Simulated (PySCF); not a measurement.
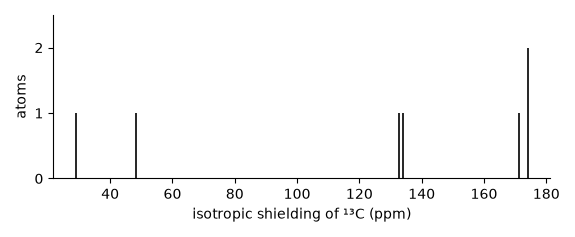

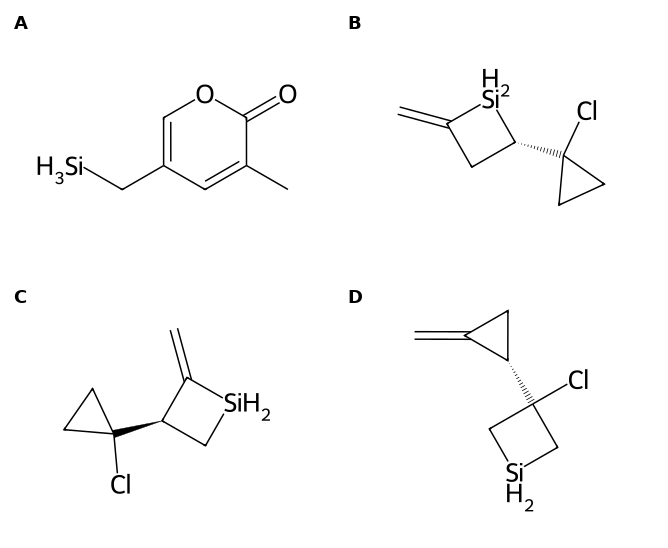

The sticks are computed shieldings of one of the molecules, for one fixed geometry (GFN2-xTB) with near-equal lines merged to their mean. Low shielding means a high chemical shift. Method: GIAO PBE0/pcSseg-1 NMR shielding, non-relativistic, gas phase (PySCF 2.14.0).

Match the spectrum to a structure.

C, `C=C1[SiH2]C[C@H]1C1(Cl)CC1`. Its 7 C atoms give lines at 29.0, 48.1, 132.7, 134.1, 171.1, 174.0 (2 atoms) ppm.

The geometry is semi-empirical. Around Si such bond lengths and angles can be off by a tenth of an ångström or more and by several degrees, and values that hang on the shape move with them.

Timing: 4 timed runs behind this (PBE0/pcSseg-1 NMR shielding; inputs of 20 atoms) took 88 s to 1.9 min of wall time each, on one thread of Arm Neoverse N1. The hosts were shared with other jobs.
